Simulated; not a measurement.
# What CsPbCl3 (model cell, started as cubic perovskite with Pb in the octahedra) distorts into, part 3 of 3

Which phase does CsPbCl3 (model cell, started as cubic perovskite with Pb in the octahedra) fall into along its unstable mode, and how much energy does it gain?

DFT PBEsol, scalar-relativistic, plane waves, PAW.

So far. Step 4 (The mode frozen in, largest atomic shift 0.14 Å): The run ends at a pressure of 0.02 GPa, with forces up to 0.025 eV/Å. Step 5 (Energy along the mode, all amplitudes (two of the runs …): The lowest of the steps tried is at 0.14 Å, 0.793 meV/atom below the parent; the bottom of the well need not coincide with a step. The relaxed cell has a = 7.923, c = 9.868 Å (conventional setting).

### 7. Modes of the new phase

A relaxed structure may still be a saddle point, so its zone-centre modes are computed. The response to a homogeneous field gives the Born charges and the dielectric tensor, and its change with displacement the Raman tensors.

input.yaml reads:

```yaml
crystal:
  lattice:
    - [5.634172566, -0.0315122023, -0.0315122023]
    - [-0.0315122023, 5.634172566, 0.0315122023]
    - [-0.0315122023, 0.0315122023, 5.634172566]
  atoms:
    - { symbol: Cs, position: [0.0248372855, -0.0248372855, -0.0248372855] }
    - { symbol: Pb, position: [0.4955422045, 0.5044577955, 0.5044577955] }
    - { symbol: Cl, position: [0.479243641, 0.520756359, 0.0049182962] }
    - { symbol: Cl, position: [0.479243641, 0.0049182962, 0.520756359] }
    - { symbol: Cl, position: [-0.0049182962, 0.520756359, 0.520756359] }
kpoints:
  mp_grid: { grid: [4, 4, 4] }
hamiltonian:
  xc: pbesol
scf:
  occupations: { method: fixed }
output:
  eigenvalues: true
phonons:
  method: dfpt
  dielectric: true
  rigid_motions: translations
  raman: true
```

Launch:

```sh
> dft run input.yaml --threads 8 --pin off --max-ram 14336MiB --backend cpu --events-out ev --progress --plain --runs-dir out
```

Numbers of over 12 decimals in the logs are rounded to 6 here.

The program printed:

```text
[...]
Crystal: 5 atoms, lattice volume = 178.834 Å³
Basis set: ecut = 420 eV, 3473 PW (Γ), exchange–correlation on 80×80×80 points (8 copies of the dense FFT grid, shifted against one another)
Bands: 27, of which v1, the nominal top of the filled ones, is band 22 counted from 1 (21 counted from 0)
Symmetry: 6 space group operations
k-points: 36 of 64 (irreducible under 1 space group operation, time reversal used)
[...]
SCF iter   1: F=—  HF=-20530.615444 eV  |F-HF|=—  |Δ(HF+E_count)|=         —  Δρ=2.96e-3  dr2=2.47e-2  ethr=1.77e-3  ⟨swp⟩=4.9  Hψ=4043  notcnv=0  defer=96
[...]
SCF iter   9: F=-20530.607514 eV  HF=-20530.607514 eV  |F-HF|=3.64e-12  |Δ(HF+E_count)|=  4.00e-11  Δρ=6.11e-8  dr2=9.90e-12  ethr=1.00e-12  ⟨swp⟩=6.4  Hψ=5043  notcnv=0
SCF 1 converged in 9 iterations: F = -20530.607514 eV  dr2 = 9.90e-12
[...]
NSCF: frozen V_eff on 6 k-points
[...]
Bands: 23, of which v1, the nominal top of the filled ones, is band 22 counted from 1 (21 counted from 0)
k-points: 110
[...]
Eigensolver: Dense (110 Hₖ)
SCF iter   1: F=—  HF=-20530.617601 eV  |F-HF|=—  |Δ(HF+E_count)|=         —  Δρ=3.58e-4  dr2=2.20e-4  ethr=1.00e-1
[...]
SCF iter   7: F=-20530.617545 eV  HF=-20530.617545 eV  |F-HF|=5.09e-11  |Δ(HF+E_count)|=   1.11e-9  Δρ=1.03e-7  dr2=2.40e-11  ethr=2.16e-12
SCF 1 converged in 7 iterations: F = -20530.617545 eV  dr2 = 2.40e-11
[...]
WARN: field response: the Raman tensors and χ⁽²⁾ stand inside a basis, whose 10×10×10 points do not settle the susceptibility there: take them as unconverged, whatever they are read to err by, and compare with a denser kpoints.mp_grid
[...]
SCF converged after 9 iterations
Free energy (F): -20530.607514 eV
[...]
Internal energy: -20530.607514 eV  (E = F + TS)
E sigma→0 (E₀):  -20530.607514 eV
Fermi energy:    3.662178 eV
[...]
--- Band table (eV; the first three rows and the last of 36) ---
  k-point 0: bands = [... 18 lower, 1.2882, 1.3469, 1.3791, 1.3791, 7.1061, 8.2112, 8.2112, 8.8938, ... 1 higher]
  k-point 1: bands = [... 18 lower, 1.2505, 1.2863, 1.3441, 1.4617, 7.5780, 8.2561, 8.5860, 8.6275, ... 1 higher]
  k-point 2: bands = [... 18 lower, 1.2384, 1.2432, 1.2883, 2.1272, 6.6976, 8.4620, 8.9059, 8.9685, ... 1 higher]
  k-point 35: bands = [... 18 lower, 1.6582, 1.6582, 1.6874, 3.6622, 5.6306, 5.6306, 5.7530, 8.8292, ... 1 higher]
[...]
k mesh reduced under 1 symmetry operation, with k and −k counted as one. Each operation leaves every solved perturbation unchanged. A smaller set is not considered because the run solves the response to a homogeneous field
  ASR residual: 6.821e-5 → 0.000e0 eV/Å²; symmetrization residual: 1.057e-5 eV/Å²
  ASR residual per site (eV/Å²): 2.90e-5 6.82e-5 2.97e-5 2.97e-5 2.97e-5
[...]
ε∞ (high-frequency dielectric tensor):
        3.976735    -0.006730    -0.006730
       -0.006730     3.976735     0.006730
       -0.006730     0.006730     3.976735
[...]
Born effective charges Z* (e; rows j = field, columns β = displacement):
    site 0:
         1.30757   -0.00137   -0.00137
        -0.00137    1.30757    0.00137
        -0.00137    0.00137    1.30757
    site 1:
         3.93110   -0.03640   -0.03640
        -0.03640    3.93110    0.03640
        -0.03640    0.03640    3.93110
    site 2:
        -0.73120    0.01121   -0.00248
         0.01121   -0.73120    0.00248
         0.02904   -0.02904   -3.77626
    site 3:
        -0.73120   -0.00248    0.01121
         0.02904   -3.77626   -0.02904
         0.01121    0.00248   -0.73120
    site 4:
        -3.77626    0.02904    0.02904
        -0.00248   -0.73120   -0.01121
        -0.00248   -0.01121   -0.73120
  Z* charge neutrality: 3.036e-4 e pre-enforcement
  solved inside a basis spanned on kpoints, on 10×10×10 k-points transformed towards the longest dipole, which do not settle them: ε∞ is read to err by 3.0e-2, Z* by 1.1e-1 e (field_mesh: kpoints solves on kpoints); Z* is corrected for what the basis lacks
  Raman tensors (in the event stream and the table raman_tensors.tsv): an entry may err by 3.4e-1 Å², one of the second-order susceptibility by 4.5e-1 pm/V (basis, points and sum rule); their sum over the sites missed zero by 1.739e-4 Å² ahead of its enforcement
  optical modes at Γ without the LO–TO term, one row a degenerate level:
      ω (cm⁻¹)  modes    IR ((D/Å)²/amu)  static Raman (Å⁴/amu)  depolarisation
        -17.36      2             1.4977                 1.3837           0.750
        -15.16      1             0.0000                 0.0000               —
         34.57      1             0.3382                 0.2590           0.015
         43.14      2             0.0007                13.3218           0.750
         48.55      2             0.5513                 7.6894           0.750
         59.14      1             1.4610                21.1839           0.033
        124.20      2            21.8228                 0.0451           0.750
        129.14      1            10.3146                 7.9097           0.006
  optical modes at Γ + LO–TO along q̂ = [1.0000, 0.0000, 0.0000]:
      ω (cm⁻¹)  modes    IR ((D/Å)²/amu)  static Raman (Å⁴/amu)  depolarisation
        -17.36      1             0.7488                 0.6919           0.750
        -15.16      1             0.0000                 0.0000               —
          8.48      1             0.4025                 0.9639           0.566
         35.96      1             0.1395                 0.1545           0.510
         43.14      1             0.0003                 6.6609           0.750
         43.14      1             0.0001                 6.5730           0.750
         48.55      1             0.2756                 3.8447           0.750
         49.93      1             0.2479                 4.3589           0.578
         63.23      1             0.8925                22.1688           0.031
        124.20      1            10.9114                 0.0225           0.750
        127.55      1            10.4737                 5.4682           0.006
        225.17      1            11.8938                 3.6854           0.440
  optical modes at Γ + LO–TO along q̂ = [0.0000, 1.0000, 0.0000]:
      ω (cm⁻¹)  modes    IR ((D/Å)²/amu)  static Raman (Å⁴/amu)  depolarisation
        -17.36      1             0.7488                 0.6919           0.750
        -15.16      1             0.0000                 0.0000               —
          8.48      1             0.4025                 0.9639           0.566
         35.96      1             0.1395                 0.1545           0.510
         43.14      1             0.0003                 6.6609           0.750
         43.14      1             0.0001                 6.5730           0.750
         48.55      1             0.2756                 3.8447           0.750
         49.93      1             0.2479                 4.3589           0.578
         63.23      1             0.8925                22.1688           0.031
        124.20      1            10.9114                 0.0225           0.750
        127.55      1            10.4737                 5.4682           0.006
        225.17      1            11.8938                 3.6854           0.440
  optical modes at Γ + LO–TO along q̂ = [0.0000, 0.0000, 1.0000]:
      ω (cm⁻¹)  modes    IR ((D/Å)²/amu)  static Raman (Å⁴/amu)  depolarisation
        -17.36      1             0.7488                 0.6919           0.750
        -15.16      1             0.0000                 0.0000               —
          8.48      1             0.4025                 0.9639           0.566
         35.96      1             0.1395                 0.1545           0.510
         43.14      1             0.0003                 6.6609           0.750
         43.14      1             0.0001                 6.5730           0.750
         48.55      1             0.2756                 3.8447           0.750
         49.93      1             0.2479                 4.3589           0.578
         63.23      1             0.8925                22.1688           0.031
        124.20      1            10.9114                 0.0225           0.750
        127.55      1            10.4737                 5.4682           0.006
        225.17      1            11.8938                 3.6854           0.440
```

It took 12 min on 8 threads of AMD EPYC 7R43, shared host; peak memory 3.8 GiB; 61 min of CPU time.

This step gave:

```
sum-rule residual before enforcement                    : 6.82e-5 eV/Å²
miss of the charge sum rule                             : 3.04e-4 e
estimated error of the dielectric tensor                : 0.03046
estimated error of the Born charges                     : 0.1073 e
point group                                             : 3m
highest optical mode at the zone centre (no LO-TO term) : 129.1 cm⁻¹
lowest optical zone-centre mode                         : -17.36 cm⁻¹
mean high-frequency dielectric constant                 : 3.977
largest Born charge (third of the trace)                : 3.931 e
top of the zone-centre spectrum with the field          : 225.2 cm⁻¹
```

Without the LO-TO term. Patterns of degenerate modes are one choice out of their space. The modes at Γ (shares of kinetic energy by element, %) (negative means imaginary):

| mode | frequency (cm⁻¹) | symmetry | Cs % | Pb % | Cl % |
| --- | --- | --- | --- | --- | --- |
| 1 | -17.4 | E | 49 | 4 | 47 |
| 2 | -17.4 | E | 49 | 4 | 47 |
| 3 | -15.2 | A2 | 0 | 0 | 100 |
| 4 | 0.0 | acoustic | 30 | 46 | 24 |
| 5 | 0.0 | acoustic | 30 | 46 | 24 |
| 6 | 0.0 | acoustic | 30 | 46 | 24 |
| 7 | 34.6 | A1 | 70 | 20 | 9 |
| 8 | 43.1 | E | 14 | 7 | 79 |
| 9 | 43.1 | E | 14 | 7 | 79 |
| 10 | 48.5 | E | 7 | 30 | 63 |
| 11 | 48.5 | E | 7 | 30 | 63 |
| 12 | 59.1 | A1 | 0 | 23 | 77 |
| 13 | 124.2 | E | 0 | 13 | 87 |
| 14 | 124.2 | E | 0 | 13 | 87 |
| 15 | 129.1 | A1 | 0 | 10 | 90 |

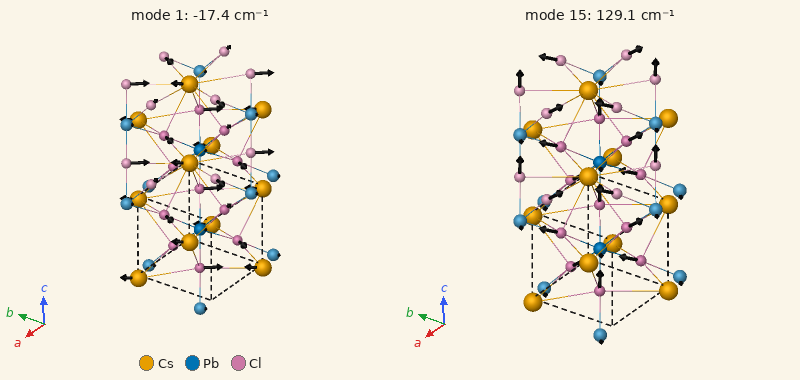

Displacement patterns of modes 1 and 15 at Γ; arrows are exaggerated. 1×1×2 cells are drawn. Some periodic images of atoms are drawn too.

High-frequency dielectric tensor, which the program warns is not settled by the k meshes in reach. Tensor:

|  | x | y | z |
| --- | --- | --- | --- |
| x | 3.977 | -0.007 | -0.007 |
| y | -0.007 | 3.977 | 0.007 |
| z | -0.007 | 0.007 | 3.977 |

Optical modes at the zone centre, without and with the macroscopic field of the longitudinal modes; each column is sorted by frequency, so a row need not hold one and the same mode. Modes with and without the field, by row:

| rank among optical modes | no field (cm⁻¹) | q along (1, 0, 0) (cm⁻¹) |
| --- | --- | --- |
| 1 | -17.4 | -17.4 |
| 2 | -17.4 | -15.2 |
| 3 | -15.2 | 8.5 |
| 4 | 34.6 | 36 |
| 5 | 43.1 | 43.1 |
| 6 | 43.1 | 43.1 |
| 7 | 48.5 | 48.5 |
| 8 | 48.5 | 49.9 |
| 9 | 59.1 | 63.2 |
| 10 | 124.2 | 124.2 |
| 11 | 124.2 | 127.5 |
| 12 | 129.1 | 225.2 |

Born charge (rows field, columns displacement) (e), principal values of the symmetric part by kind of site:

| atom | atoms with these values | low | middle | high | mean |
| --- | --- | --- | --- | --- | --- |
| Cs1 | 1 | 1.31 | 1.31 | 1.31 | 1.31 |
| Pb2 | 1 | 3.89 | 3.89 | 4.00 | 3.93 |
| Cl3 | 3 | -3.78 | -0.74 | -0.72 | -1.75 |

In full for Pb2:

```
 3.93 -0.04 -0.04
-0.04  3.93  0.04
-0.04  0.04  3.93
```

Transverse modes; imaginary modes are left out. Infrared lines, with heights relative to the strongest:

| position (cm⁻¹) | label | relative intensity |
| --- | --- | --- |
| 35 | A1 | 1.5 |
| 43 | E | 0.0 |
| 48 | E | 2.5 |
| 59 | A1 | 6.7 |
| 124 | E | 100 |
| 129 | A1 | 47 |

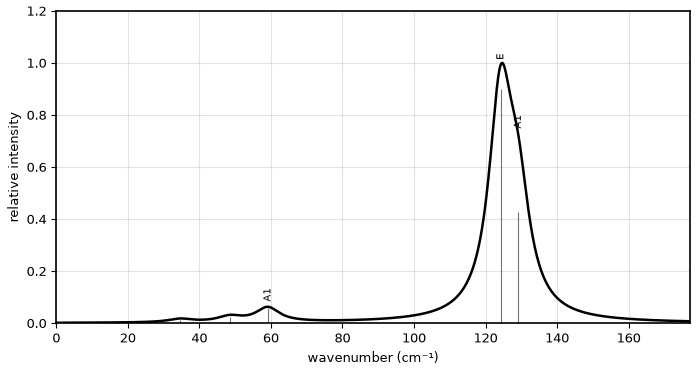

The infrared spectrum, broadened with Lorentzians of width 8 cm⁻¹; bars mark the lines.

Activity x (w_L - w)^4 (n + 1)/w, 532 nm, 300 K; imaginary modes are left out; the log calls the Raman tensors unconverged in the k mesh, so the heights are rough; the tensors are static ones, while 532 nm light lies above the computed direct gap, where resonance would change the heights; modes without the macroscopic field alone. Raman lines, with heights relative to the strongest:

| position (cm⁻¹) | label | relative intensity |
| --- | --- | --- |
| 35 | A1 | 3.0 |
| 43 | E | 100 |
| 48 | E | 46 |
| 59 | A1 | 87 |
| 124 | E | 0.1 |
| 129 | A1 | 7.9 |

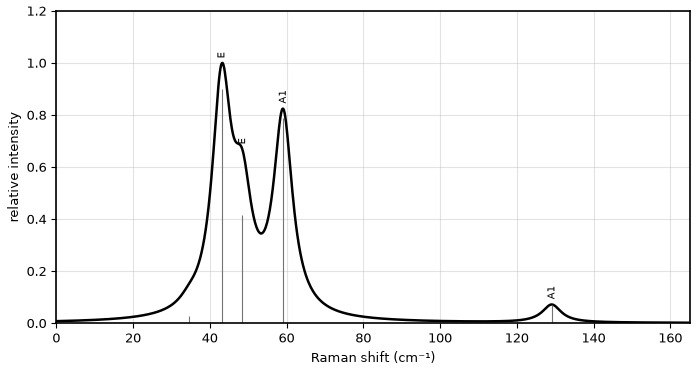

The Raman spectrum, broadened with Lorentzians of width 6 cm⁻¹; bars mark the lines.

Before it was imposed, the acoustic sum rule was missed by 6.8e-5 eV/Å² and the charge sum rule by 3.0e-4 e. Small misses are needed for a sound result but don't prove that mesh and cutoff are converged. The lowest optical mode is imaginary, 17.4i cm⁻¹, so the energy falls along it.

The log warns of the k mesh: “the force constants stand on the 4×4×4 k-mesh, whose period is 9.55 times the interband length at k = (-0.5000, -0.5000, -0.5000), direct gap 1.968 eV, under 14: take them and everything formed from them as unconverged”.

### 8. What came out

```
unstable mode of the parent                                                      : q = (0, 0, 0), 26i cm⁻¹
depth at the lowest point sampled                                                : 0.793 meV/atom
largest atomic shift at that point                                               : 0.14 Å
space group reached (within 0.01 Å)                                              : R3m
energy gained over the parent (first relaxation, on the mesh of the frozen mode) : 1.22 meV/atom
volume per atom, phase reached                                                   : 35.8 Å³
gap on the k-mesh, phase reached                                                 : 1.97 eV
lowest optical zone-centre mode, phase reached                                   : -17.4 cm⁻¹
highest optical mode at the zone centre (no LO-TO term), phase reached           : 129 cm⁻¹
```

**Reading.** Along this mode the structure falls into R3m, 1.22 meV/atom below the parent. At the parent's cell the well is 0.793 meV/atom deep on the steps tried, with its lowest point at a shift of 0.14 Å. Relaxing atoms and cell changes the gain by +0.43 meV/atom against the lowest step (energies at zero smearing). The new phase still has an imaginary mode at the zone centre of its cell, so it is a saddle point on the way to a lower structure. How so shallow a well moves with the k mesh was not tested. Of the 5 patterns followed to their end from this parent, this one ends 0.332 meV/atom above the lowest, P4mm. Another end point lies within 1 meV/atom; how such a difference moves with mesh and cutoff was not tested. Each path keeps the symmetry of its pattern, so a lower phase may lie along a pattern not tried. With the field response the log warns that the k mesh is coarse for the force constants too, so the frequencies may not be converged. The q mesh is too sparse to interpolate, so only the solved wavevectors are given. In at least one run the field response is not settled by the k meshes in reach, so its dielectric tensor, Born charges and longitudinal modes are rough. The program warns that the Raman tensors are not converged in the k mesh, so the intensities are rough. Spin-orbit coupling is left out, which can matter for the heavy elements here. The starting cell was built on a prototype and not taken from a measurement, so the phase need not exist.

[Logs are printed without paths, hosts, clocks, repeated set-up lines and the standing remarks that a program may print on its own settings, such as how far it seeks lower states.]

[Hosts, paths, dates, database ids (printed as entryN), source tags and the programs' standing remarks are cut or masked in the printed files.]
